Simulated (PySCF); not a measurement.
C2H5F3OSi (SMILES CO[SiH2]C(F)(F)F)

Input file:

```
{"job": {"kind": "nmr", "xc": "PBE0", "basis": "pcSseg-1"}, "charge": 0, "multiplicity": 1}
C      2.089011    -0.316866    -0.220395
O      0.693659    -0.320781    -0.083680
Si    -0.280691     0.558506     0.837343
C     -1.996959    -0.178738     0.335369
F     -2.144494    -1.480519     0.646116
F     -2.278485    -0.071624    -0.976397
F     -2.996416     0.465468     0.977969
H      2.346011    -1.014646    -1.016750
H      2.448272     0.680290    -0.478177
H      2.563605    -0.633855     0.709351
H     -0.310810     1.978702     0.500844
H     -0.131504     0.333377     2.271817
```

Command:

```sh
OMP_NUM_THREADS=1 python probes_run.py task.json out
```

Geometry: GFN2-xTB.

Computed with PySCF, PBE0/pcSseg-1, SCF density, gas phase, non-relativistic.

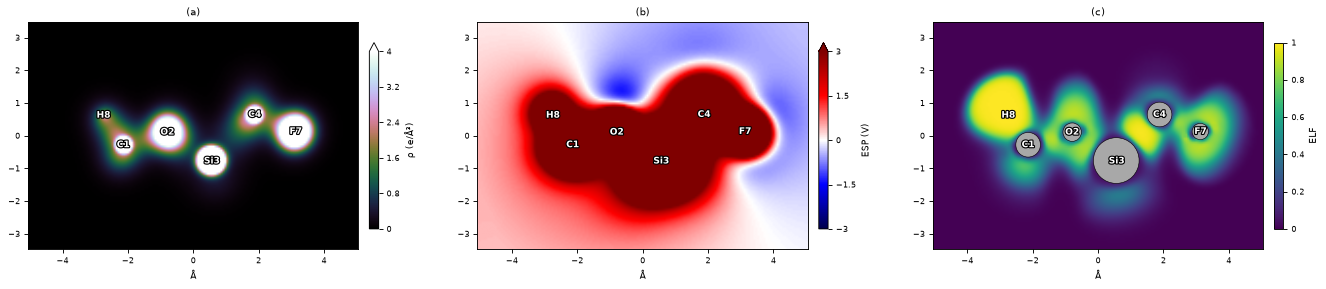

Figure 1. (a) electron density; (b) electrostatic potential; (c) ELF on the plane of atoms C1, O2 and Si3. Grey discs cover the atomic cores in the ELF map.

What does the map show?

The plane passes through C, O, Si, F and H nuclei. C–F (1.35 Å): ρ at the midpoint is about 2.3 e/Å³, with its minimum of 1.8 e/Å³ about 0.5 Å from C; the ELF peaks at about 0.85 between the atoms: a polar covalent bond. C–O (1.40 Å): ρ at the midpoint is about 2 e/Å³, with its minimum of 1.7 e/Å³ about 0.5 Å from C; the ELF peaks at about 0.90 between the atoms: a polar covalent bond. Si–O (1.60 Å): ρ at the midpoint is about 1.2 e/Å³; the ELF peaks at about 0.85 between the atoms (a polar covalent bond). C–Si (1.93 Å): ρ at the midpoint is about 0.96 e/Å³; the ELF peaks at about 1 between the atoms, as expected for a shared electron pair. C–H (1.09 Å): the density is about 2.1 e/Å³ at the midpoint; the ELF climbs to about 1 towards the hydrogen, as it does in any bond to H; a covalent bond by its length. The ELF also peaks beside F7 and O2, away from the bonds: lone-pair regions. In this plane, outside the dense part of the molecule, the potential is most negative (−1.4 V) near O2.

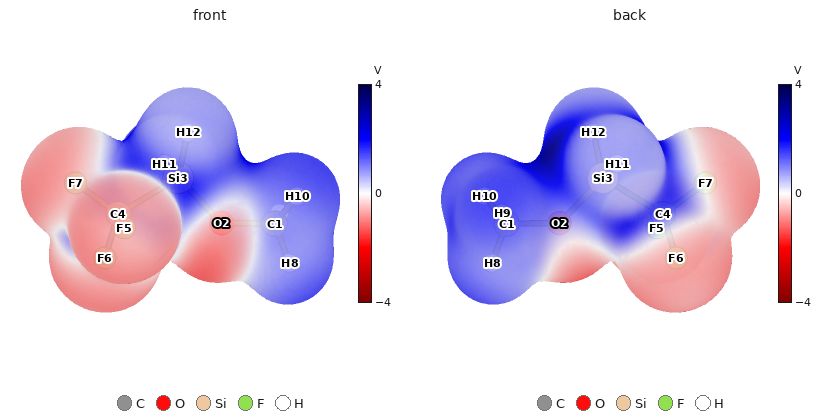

Figure 2. The molecular electrostatic potential painted on the density surface at 0.004 e/bohr³, seen from the front and from behind; the colour scale runs from red (negative) to blue (positive).

Which sites attract a positive test charge, and which a negative one?

A positive charge is drawn to the negative regions and a negative charge to the positive ones. The most negative region (about −1.2 V) lies over O2, the most positive (about +3.1 V) over Si3. O2 is a likely acceptor of a hydrogen bond.

What dipole moment does the calculation give?

Its dipole moment is 4.04 D.

Cost: the PBE0/pcSseg-1 NMR shielding run behind this (12 atoms in its input) needed 40 s on one thread of Arm Neoverse N1, with a peak memory of 0.7 GiB. The host was shared, so the time is rough.
